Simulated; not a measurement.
# What WC (Fm-3m) distorts into, part 2 of 3

Aim: this structure of WC (Fm-3m) is to be tested for unstable modes, and one is followed downhill.

DFT PBEsol, scalar-relativistic, plane waves, PAW; PAW set soft_1.

So far, highest frequency on the path or at a solved wavevector (cm⁻¹): step 2 (phonons on a q mesh) 693. Also lowest frequency on the path (cm⁻¹): step 2 -156.

### 5. Energy along the mode, all amplitudes (two of the runs are shown above)

An imaginary frequency means negative curvature, so the energy should fall and then rise again as anharmonic terms take over.

This step gave:

* depth at the lowest point sampled: 4.8 meV/atom
* largest atomic shift at that point: 0.08 Å

Energy from the parent against largest atomic shift:

```tsv
largest atomic shift (Å)	energy from the parent (meV/atom)
0.0000	0
0.0400	-1.77
0.0800	-4.8
0.1400	0.509
0.2200	51.5
```

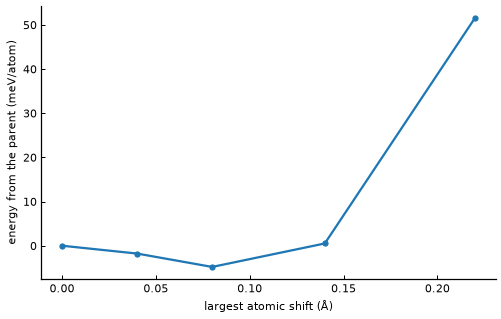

Energy from the parent, plotted against largest atomic shift.

Displacement at unit largest shift by atom:

```tsv
atom	x (Å)	y (Å)	z (Å)	size
W1	0.00	0.00	-1.00	1.00
W2	0.00	0.00	1.00	1.00
W3	0.00	0.00	-1.00	1.00
W4	0.00	0.00	1.00	1.00
C5	0.00	0.00	0.90	0.90
C6	0.00	0.00	-0.90	0.90
C7	0.00	0.00	0.90	0.90
C8	0.00	0.00	-0.90	0.90
```

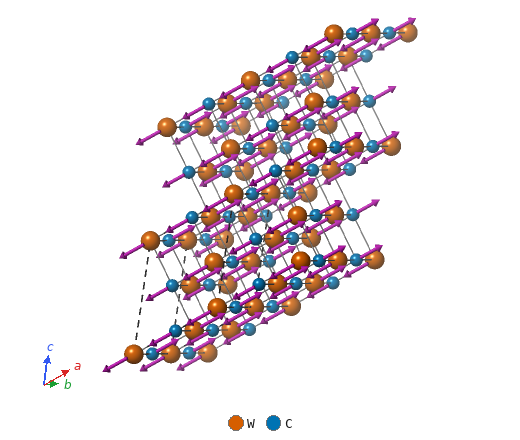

Displacement at unit largest shift as arrows, the longest 1 Å. 2×2×2 cells are drawn. Some periodic images of atoms are drawn too.

The lowest of the steps tried is at 0.08 Å, 4.8 meV/atom below the parent; the bottom of the well need not coincide with a step.

### 6. Relaxing from the distorted cell

Starting from the lowest point found, all atoms and the cell are let go, so that strain and other modes of the same symmetry can join in.

File input.yaml:

```yaml
crystal:
  lattice:
    - [0.0, 0.0, -4.3455662117]
    - [4.3455662117, 0.0, 0.0]
    - [2.1727831059, -4.3455662117, -2.1727831059]
  atoms:
    - { symbol: W, position: [0.5184095688, 0.5, 0.0] }
    - { symbol: W, position: [-0.0184095688, 0.0, 0.0] }
    - { symbol: W, position: [0.2684095688, 0.75, 0.5] }
    - { symbol: W, position: [0.7315904312, 0.25, 0.5] }
    - { symbol: C, position: [0.4834711042, 0.0, 0.0] }
    - { symbol: C, position: [0.0165288958, 0.5, 0.0] }
    - { symbol: C, position: [0.2334711042, 0.25, 0.5] }
    - { symbol: C, position: [0.7665288958, 0.75, 0.5] }
kpoints:
  mp_grid: { grid: [10, 10, 10] }
hamiltonian:
  xc: pbesol
  pseudopotentials: { kind: paw, paw: { folder: soft_1 }, xc_functional: pbe }
scf:
  occupations: { method: methfessel_paxton, width: 0.2 }
output:
  forces: true
  stress: true
  eigenvalues: true
  write_density: true
  write_potential: true
  elf: true
  volumetric_format: npy
relax:
  adjacent_minimum: "off"
  f_tol: 0.002
  max_steps: 120
  cell: { stress_tol: 0.03 }
```

Launch:

```
> dft run input.yaml --threads 4 --pin off --max-ram 10240MiB --backend cpu --events-out ev --progress --plain --runs-dir out
```

Numbers of over 12 decimals in the logs are rounded to 6 here.

What it wrote:

```text
[...]
Crystal: 8 atoms, lattice volume = 82.061 Å³
Basis set: ecut = 420 eV, 1591 PW (Γ), exchange–correlation on 60×60×72 points (8 copies of the dense FFT grid, shifted against one another)
Bands: 44, of which v1, the nominal top of the filled ones, is band 36 counted from 1 (35 counted from 0)
Symmetry: 8 space group operations
[...]
k-points: 171 of 1000
[...]
SCF iter   1: F=—  HF=-42021.334302 eV  |F-HF|=—  |Δ(HF+E_count)|=         —  Δρ=1.43e-1  dr2=2.32e1  ethr=3.10e-3  ⟨swp⟩=4.7  Hψ=27845  notcnv=0
[...]
SCF iter   7: F=-42015.418100 eV  HF=-42015.418100 eV  |F-HF|=2.12e-8  |Δ(HF+E_count)|=   1.23e-6  S|Δr|=    0.00e0  Δρ=6.85e-6  dr2=3.96e-8  ethr=1.39e-10  ⟨swp⟩=11.4  Hψ=52686  notcnv=0
SCF 1 converged in 7 iterations: F = -42015.418100 eV  dr2 = 3.96e-8
[...]
relax step   1: F+E_penalty+E_count = -42015.41809981 eV  Δ(F+E_penalty+E_count) = +0.000e0 eV  max|allowed force component| = 1.435e-1 eV/Å  Δτ_max = 0.0000 Å  P = +0.004 GPa  Ω = 82.061 Å³  (7 SCF iters, dr2 threshold 1.00e-7 eV, accepted)
Crystal: 8 atoms, lattice volume = 82.014 Å³
Basis set: ecut = 420 eV, 1607 PW (Γ), exchange–correlation on 60×60×72 points (8 copies of the dense FFT grid, shifted against one another)
[...]
SCF iter   5: F=-42015.454328 eV  HF=-42015.454328 eV  |F-HF|=2.17e-8  |Δ(HF+E_count)|=   1.47e-7  S|Δr|=    0.00e0  Δρ=5.24e-6  dr2=3.42e-8  ethr=7.00e-10  ⟨swp⟩=6.2  Hψ=46171  notcnv=0
SCF 2 converged in 5 iterations: F = -42015.454328 eV  dr2 = 3.42e-8
relax step   2: F+E_penalty+E_count = -42015.45432807 eV  Δ(F+E_penalty+E_count) = -3.623e-2 eV  max|allowed force component| = 2.335e-1 eV/Å  Δτ_max = 0.0097 Å  P = +0.307 GPa  Ω = 82.014 Å³  energy of the carried Pulay correction = +7.002e-5 eV  (5 SCF iters, dr2 threshold 8.00e-7 eV, accepted)
Crystal: 8 atoms, lattice volume = 81.849 Å³
Basis set: ecut = 420 eV, 1603 PW (Γ), exchange–correlation on 60×60×72 points (8 copies of the dense FFT grid, shifted against one another)
[...]
SCF iter   5: F=-42015.499443 eV  HF=-42015.499444 eV  |F-HF|=1.07e-7  |Δ(HF+E_count)|=   8.35e-7  S|Δr|=    0.00e0  Δρ=1.40e-5  dr2=1.86e-7  ethr=1.11e-9  ⟨swp⟩=10.4  Hψ=52273  notcnv=0
SCF 3 converged in 5 iterations: F = -42015.499443 eV  dr2 = 1.86e-7
[...]
relax step   3: F+E_penalty+E_count = -42015.49944343 eV  Δ(F+E_penalty+E_count) = -4.512e-2 eV  max|allowed force component| = 1.104e-1 eV/Å  Δτ_max = 0.0589 Å  P = +2.034 GPa  Ω = 81.849 Å³  energy of the carried Pulay correction = +3.131e-4 eV  (5 SCF iters, dr2 threshold 8.00e-7 eV, accepted)
[... from here on, the SCF cycles and remarks between the steps are left out ...]
relax step   4: F+E_penalty+E_count = -42015.50838012 eV  Δ(F+E_penalty+E_count) = -8.937e-3 eV  max|allowed force component| = 9.958e-2 eV/Å  Δτ_max = 0.0163 Å  P = -1.193 GPa  Ω = 82.524 Å³  energy of the carried Pulay correction = -6.786e-4 eV  (5 SCF iters, dr2 threshold 8.00e-7 eV, accepted)
relax step   5: F+E_penalty+E_count = -42015.51710339 eV  Δ(F+E_penalty+E_count) = -8.723e-3 eV  max|allowed force component| = 8.490e-2 eV/Å  Δτ_max = 0.0162 Å  P = -0.494 GPa  Ω = 82.359 Å³  energy of the carried Pulay correction = -4.368e-4 eV  (5 SCF iters, dr2 threshold 8.00e-7 eV, accepted)
relax step   6: F+E_penalty+E_count = -42015.54317686 eV  Δ(F+E_penalty+E_count) = -2.607e-2 eV  max|allowed force component| = 2.325e-1 eV/Å  Δτ_max = 0.0644 Å  P = +1.425 GPa  Ω = 81.967 Å³  energy of the carried Pulay correction = +1.396e-4 eV  (5 SCF iters, dr2 threshold 8.00e-7 eV, accepted)
relax step   7: F+E_penalty+E_count = -42015.55075057 eV  Δ(F+E_penalty+E_count) = -7.574e-3 eV  max|allowed force component| = 1.333e-1 eV/Å  Δτ_max = 0.0215 Å  P = +1.588 GPa  Ω = 81.864 Å³  energy of the carried Pulay correction = +2.912e-4 eV  (5 SCF iters, dr2 threshold 8.00e-7 eV, accepted)
relax step   8: F+E_penalty+E_count = -42015.55518876 eV  Δ(F+E_penalty+E_count) = -4.438e-3 eV  max|allowed force component| = 1.603e-1 eV/Å  Δτ_max = 0.0562 Å  P = -0.727 GPa  Ω = 82.292 Å³  energy of the carried Pulay correction = -3.395e-4 eV  (5 SCF iters, dr2 threshold 8.00e-7 eV, accepted)
relax step   9: F+E_penalty+E_count = -42015.48602017 eV  Δ(F+E_penalty+E_count) = +6.917e-2 eV  max|allowed force component| = 6.236e-1 eV/Å  Δτ_max = 0.0967 Å  P = +1.311 GPa  Ω = 82.081 Å³  energy of the carried Pulay correction = -2.874e-5 eV  (5 SCF iters, dr2 threshold 8.00e-7 eV, rejected (line search))
relax step  10: F+E_penalty+E_count = -42015.57533008 eV  Δ(F+E_penalty+E_count) = -2.014e-2 eV  max|allowed force component| = 1.820e-1 eV/Å  Δτ_max = 0.0446 Å  P = +1.468 GPa  Ω = 81.865 Å³  energy of the carried Pulay correction = +2.893e-4 eV  (8 SCF iters, accepted)
relax step  11: F+E_penalty+E_count = -42015.57940911 eV  Δ(F+E_penalty+E_count) = -4.079e-3 eV  max|allowed force component| = 2.574e-2 eV/Å  Δτ_max = 0.0187 Å  P = -0.206 GPa  Ω = 82.177 Å³  energy of the carried Pulay correction = -1.699e-4 eV  (5 SCF iters, dr2 threshold 8.00e-7 eV, accepted)
relax step  12: F+E_penalty+E_count = -42015.57850596 eV  Δ(F+E_penalty+E_count) = +9.032e-4 eV  max|allowed force component| = 3.892e-2 eV/Å  Δτ_max = 0.0083 Å  P = +1.650 GPa  Ω = 81.809 Å³  energy of the carried Pulay correction = +3.719e-4 eV  (5 SCF iters, dr2 threshold 5.39e-7 eV, rejected (line search))
relax step  13: F+E_penalty+E_count = -42015.57993583 eV  Δ(F+E_penalty+E_count) = -5.267e-4 eV  max|allowed force component| = 9.148e-3 eV/Å  Δτ_max = 0.0050 Å  P = -0.008 GPa  Ω = 82.140 Å³  energy of the carried Pulay correction = -1.158e-4 eV  (7 SCF iters, accepted)
relax step  14: F+E_penalty+E_count = -42015.58003627 eV  Δ(F+E_penalty+E_count) = -1.004e-4 eV  max|allowed force component| = 1.209e-3 eV/Å  Δτ_max = 0.0033 Å  P = -0.006 GPa  Ω = 82.143 Å³  energy of the carried Pulay correction = -1.198e-4 eV  (4 SCF iters, dr2 threshold 8.53e-8 eV, accepted)
relax step  15: F+E_penalty+E_count = -42015.58054048 eV  Δ(F+E_penalty+E_count) = -5.042e-4 eV  max|allowed force component| = 1.287e-3 eV/Å  Δτ_max = 0.0000 Å  P = -0.004 GPa  Ω = 82.143 Å³  stress off target by 5.07e-2 GPa  SCF on the basis re-selected at this cell (its energy is not comparable with the rows above)  (4 SCF iters)
relax step  16: F+E_penalty+E_count = -42015.58054671 eV  Δ(F+E_penalty+E_count) = -6.226e-6 eV  max|allowed force component| = 4.173e-4 eV/Å  Δτ_max = 0.0003 Å  P = +0.009 GPa  Ω = 82.141 Å³  energy of the carried Pulay correction = +3.393e-6 eV  (4 SCF iters, dr2 threshold 6.41e-9 eV, accepted)
[...]
SCF iter   3: F=-42015.580546 eV  HF=-42015.580546 eV  |F-HF|=4.37e-11  |Δ(HF+E_count)|=  1.46e-11  S|Δr|=    0.00e0  Δρ=9.82e-8  dr2=3.92e-12  ethr=1.00e-12  ⟨swp⟩=4.7  Hψ=32527  notcnv=0
SCF 17 converged in 3 iterations: F = -42015.580546 eV  dr2 = 3.92e-12
relax step  17: F+E_penalty+E_count = -42015.58054645 eV  Δ(F+E_penalty+E_count) = +2.571e-7 eV  max|allowed force component| = 4.110e-4 eV/Å  Δτ_max = 0.0000 Å  P = +0.009 GPa  Ω = 82.141 Å³  stress off target by 1.14e-2 GPa  SCF on the basis re-selected at this cell (its energy is not comparable with the rows above)  (3 SCF iters)
basis re-selected at this cell: Δ(F+E_penalty+E_count) = +2.571e-7 eV, ΔP = -0.000 GPa vs the last step (what re-selecting the basis moved, of the pressure what is left beyond the Pulay correction that the steps carried, after the strain that the cell walked since its last selection, with what the two solves' SCF thresholds leave and, on support functions, any second-order correction that the steps lacked; it is no m [...]
SCF converged after 3 iterations
[...]
Free energy (F): -42015.580546 eV
[...]
Internal energy: -42015.583468 eV  (E = F + TS)
E sigma→0 (E₀):  -42015.581277 eV
Entropy (-TS):   0.002922 eV (0.365 meV/atom)
Fermi energy:    21.911092 eV
[...]
--- Forces (eV/Å), atoms counted from 1 ---
  atom   1  W      0.00000000    -0.00041104     0.00013089
  atom   2  W      0.00000000    -0.00041104    -0.00013089
  atom   3  W     -0.00000000     0.00041104     0.00013089
  atom   4  W     -0.00000000     0.00041104    -0.00013089
  atom   5  C     -0.00000000     0.00006321     0.00000598
  atom   6  C     -0.00000000     0.00006321    -0.00000598
  atom   7  C      0.00000000    -0.00006321     0.00000598
  atom   8  C      0.00000000    -0.00006321    -0.00000598
  max |Σ_I F_I| component: 8.13e-20 eV/Å
--- Stress (GPa, compression-positive) ---
        0.004263      -0.000000       0.000000
       -0.000000       0.009923      -0.000000
        0.000000      -0.000000       0.011414
  P = ⅓ Tr σ = 0.0085 GPa (0.085 kbar)
--- Band table (eV; the first three rows and the last of 171) ---
  k-point 0: bands = [... 32 lower, 20.1362, 20.6737, 20.6737, 20.8754, 20.8754, 21.0218, 21.1847, 21.4443, ... 4 higher]
  k-point 1: bands = [... 32 lower, 20.0617, 20.0617, 20.5124, 20.5124, 21.0672, 21.0672, 21.2150, 22.7506, ... 4 higher]
  k-point 2: bands = [... 32 lower, 19.8809, 19.8809, 20.1260, 20.1261, 21.3013, 21.5180, 21.5180, 22.9426, ... 4 higher]
  k-point 170: bands = [... 32 lower, 22.2011, 22.2011, 22.6388, 22.6388, 22.7913, 22.7913, 22.8107, 22.8107, ... 4 higher]
--- Relaxed structure (15 steps of the walk, 13 accepted, 2 SCFs on fresh bases) ---
  F+E_penalty+E_count = -42015.58054645 eV   max|allowed force component| = 4.110e-4 eV/Å   (the final SCF, on the basis selected at the relaxed cell)
  cell:  # Å, volume = 82.1410 Å³
    - [5.637379678853939e-18, 2.4759186269002188e-11, -4.303701]
    - [4.303743, 2.475942534466959e-11, -5.637379678163361e-18]
    - [2.151871, -4.434773, -2.151851]
  atoms:
    - { symbol: W, position: [0.486132, 0.486122, 0.027755] }
    - { symbol: W, position: [-0.013887, -0.013878, 0.027755] }
    - { symbol: W, position: [0.263887, 0.763878, 0.472245] }
    - { symbol: W, position: [0.763868, 0.263878, 0.472245] }
    - { symbol: C, position: [0.511982, 0.011988, -0.023976] }
    - { symbol: C, position: [0.011994, 0.511988, -0.023976] }
    - { symbol: C, position: [0.238006, 0.238012, 0.523976] }
    - { symbol: C, position: [0.738018, 0.738012, 0.523976] }
```

Elapsed: 2.8 min, on 4 threads of Arm Neoverse V1, shared host; peak memory 0.74 GiB.

The steps of the relaxation:

```tsv
step	energy less that of the first step (eV)	largest force component (eV/Å)	pressure (GPa)	volume (Å³)
1	0.0000	0.1435	0.00	82.06
2	-0.0362	0.2335	0.31	82.01
3	-0.0813	0.1104	2.03	81.85
4	-0.0903	0.0996	-1.19	82.52
5	-0.0990	0.0849	-0.49	82.36
6	-0.1251	0.2325	1.42	81.97
7	-0.1327	0.1333	1.59	81.86
8	-0.1371	0.1603	-0.73	82.29
9	-0.0679	0.6236	1.31	82.08
10	-0.1572	0.1820	1.47	81.87
11	-0.1613	0.0257	-0.21	82.18
12	-0.1604	0.0389	1.65	81.81
13	-0.1618	0.0091	-0.01	82.14
14	-0.1619	0.0012	-0.01	82.14
15*	-0.1624	0.0013	0.00	82.14
16	-0.1624	0.0004	0.01	82.14
17*	-0.1624	0.0004	0.01	82.14
```

Relaxation steps marked * repeat the geometry before them on a plane-wave basis chosen anew for their cell, so energy and pressure can jump there. Relaxation steps 9, 12 were tried and not accepted.

The run keeps the 8 symmetry operations that it works with, so distortions that break them were not tested.

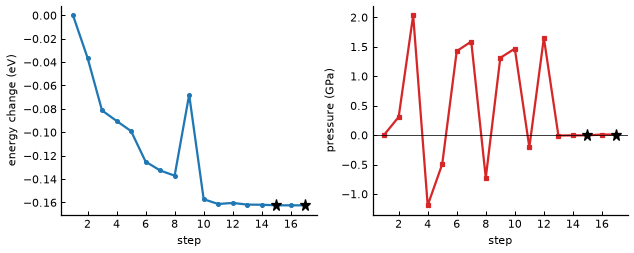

Energy and pressure along the relaxation. Stars mark steps on a basis chosen anew.

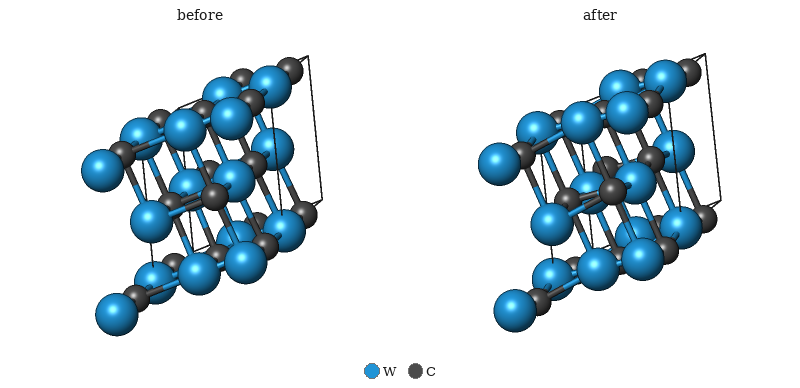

The structure before and after the relaxation, drawn at the same scale.

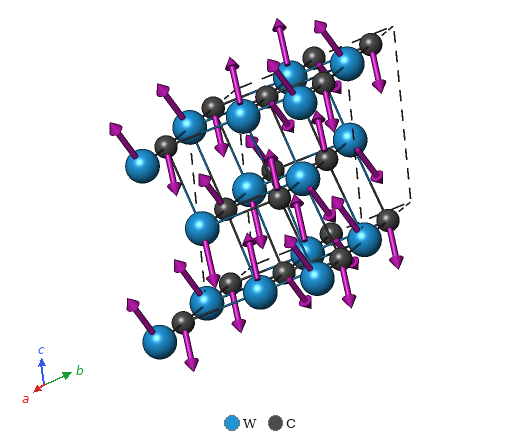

Displacements in the relaxation, exaggerated, measured against the changing cell; the longest in the cell stands for 0.15 Å. 2×1×1 cells are drawn. Some periodic images of atoms are drawn too.

```tsv
cell as run	before	after	change
a (Å)	4.346	4.304	-1.0 %
b (Å)	4.346	4.304	-1.0 %
c (Å)	5.322	5.378	+1.1 %
α (°)	65.91	66.42	+0.8 %
β (°)	65.91	66.42	+0.8 %
volume (Å³/atom)	10.26	10.27	+0.1 %
```

The atoms that moved most (Å, as changes of fractional coordinates times the final cell):

```tsv
atom	dx	dy	dz	length
W4	0.000	0.123	-0.079	0.146
W3	0.000	0.123	0.079	0.146
W2	0.000	-0.123	-0.079	0.146
W1	0.000	-0.123	0.079	0.146
C7	0.000	-0.106	-0.071	0.128
C6	0.000	0.106	0.071	0.128
C5	0.000	0.106	-0.071	0.128
C8	0.000	-0.106	0.071	0.128
```

The relaxed structure:

```xyz
8
Lattice="0.0000 0.0000 -4.3037 4.3037 0.0000 0.0000 2.1519 -4.4348 -2.1519" Properties=species:S:1:pos:R:3 pbc="T T T"
W     2.1519   -0.1231   -2.1519
W     0.0000   -0.1231    0.0000
W     4.3037   -2.0943   -2.1519
W     2.1519   -2.0943   -4.3037
C     0.0000    0.1063   -2.1518
C     2.1519    0.1063    0.0000
C     2.1519   -2.3237   -2.1518
C     4.3037   -2.3237   -4.3037
```

This step gave:

```
pressure        : 0.008533 GPa
volume per atom : 10.27 Å³
```

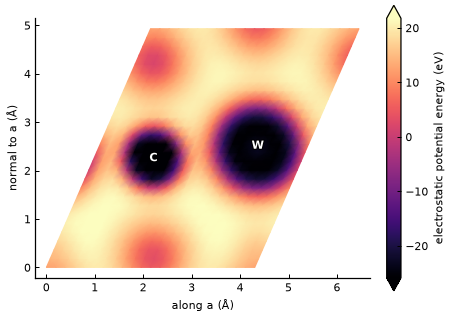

Electrostatic potential energy in the ac plane at fractional y = 0.012, with atoms of W and C within 0.2 Å of it. With pseudopotentials it is smooth inside the atoms' cores, unlike the true potential. The map starts off the cell's origin, so that atoms lie inside it.

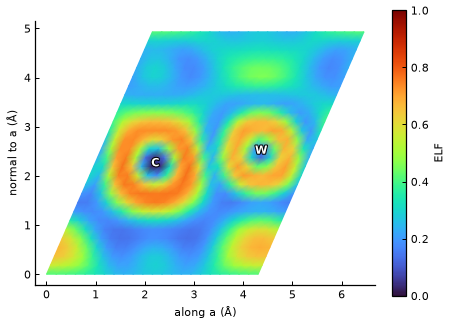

ELF in the ac plane at fractional y = 0.012, with atoms of W and C within 0.2 Å of it. It is the smooth field of the valence electrons, not physical close to the nuclei. The map starts off the cell's origin, so that atoms lie inside it.

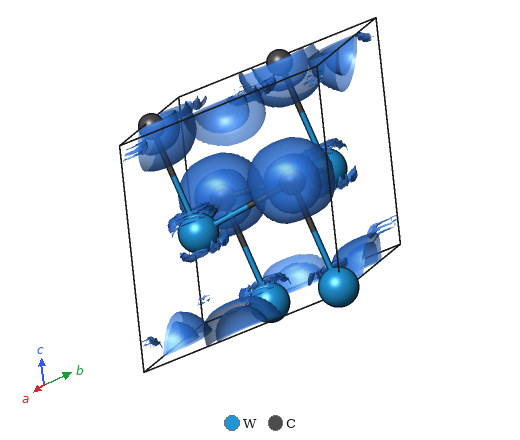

Surface of ELF = 0.71.

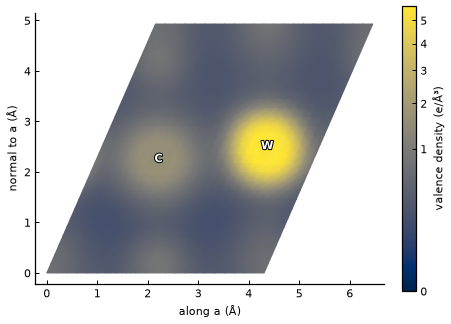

Valence density in the ac plane at fractional y = 0.012, with atoms of W and C within 0.2 Å of it. It is the smooth field of the valence electrons, not physical close to the nuclei. The map starts off the cell's origin, so that atoms lie inside it. The colour scale is stretched toward low values.

The distorted start has space group Ibam; the relaxation ends in P4/nmm.

(Part 2 of 3 ends here.)

[Logs are printed without paths, hosts, clocks, repeated set-up lines and the standing remarks that a program may print on its own settings, such as how far it seeks lower states.]

[Hosts, paths, dates, database ids (printed as entryN), source tags and the programs' standing remarks are cut or masked in the printed files.]
